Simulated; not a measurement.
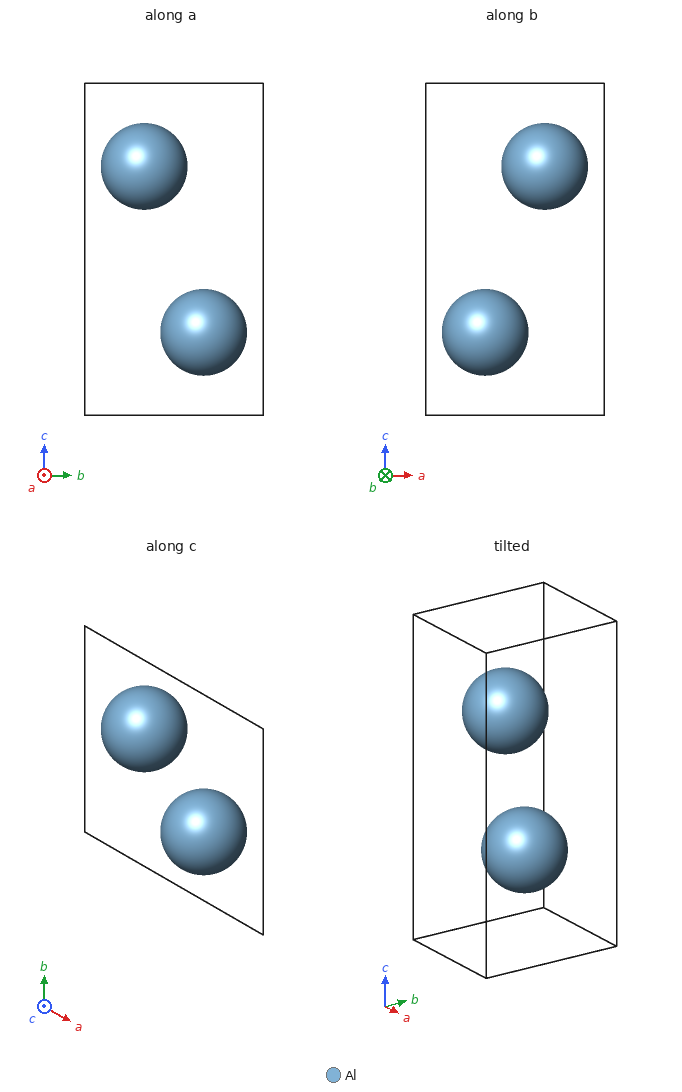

This spheres-only model is shown along the a axis, along the b axis, along the c axis and slightly off an axis. One conventional unit cell is framed, with atoms on its boundary repeated.

Lattice parameters: a = 2.8776 Å, b = 2.8776 Å, c = 4.6361 Å, α = 90.000°, β = 90.000°, γ = 120.000°.

> Give the structure in the form of a CIF in P1 with every atom of the cell.

```cif
data_structure
_symmetry_space_group_name_H-M 'P 1'
_symmetry_Int_Tables_number 1
_cell_length_a 2.8776
_cell_length_b 2.8776
_cell_length_c 4.6361
_cell_angle_alpha 90.000
_cell_angle_beta 90.000
_cell_angle_gamma 120.000
_cell_volume 33.25
loop_
_atom_site_label
_atom_site_type_symbol
_atom_site_fract_x
_atom_site_fract_y
_atom_site_fract_z
_atom_site_occupancy
Al1 Al 0.3333 0.6667 0.2500 1
Al2 Al 0.6667 0.3333 0.7500 1
```

Origin of the cell: a structure type filled with this element by a generator (whether the element takes this form wasn't checked). Earlier steps of the study may have refined or changed the cell and positions. It was run through an electronic-structure code as a DFT input.
